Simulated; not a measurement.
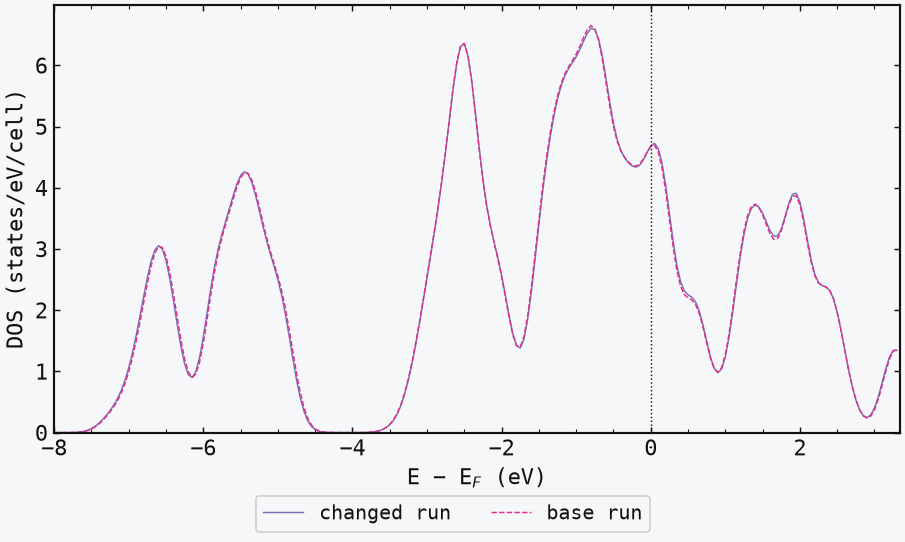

Densities of states of two runs on Os₂Se, space group Fm-3m (No. 225), 3 atoms in the cell, each from its own Fermi level, built from the levels of each run's k mesh with Gaussians 0.4 eV wide, which blur the band edges.

Base run: DFT with PBE, PAW plane waves, no spin polarisation, 5×5×5 k mesh, 420 eV cutoff, Fermi-Dirac smearing of 0.1 eV.

The second run changes scf.occupations.method from fermi_dirac to gaussian and scf.occupations.width from the default to 0.005 eV.

Q: What do the changes do to the electronic structure?

A: Almost nothing at this scale: the two curves lie nearly on top of each other. Both runs have no gap on their mesh. The free energy rises by 27 meV an atom.

On the base run: The structure was built from a prototype or by substitution, so it need not be a known phase. Spin-orbit coupling is left out, which matters for Os.

Timing: of two timed runs behind this (inputs of 3 atoms), the shorter took 1 s of wall time and the longer 1.4 s, on one thread (processor not recorded). The program was a development build.
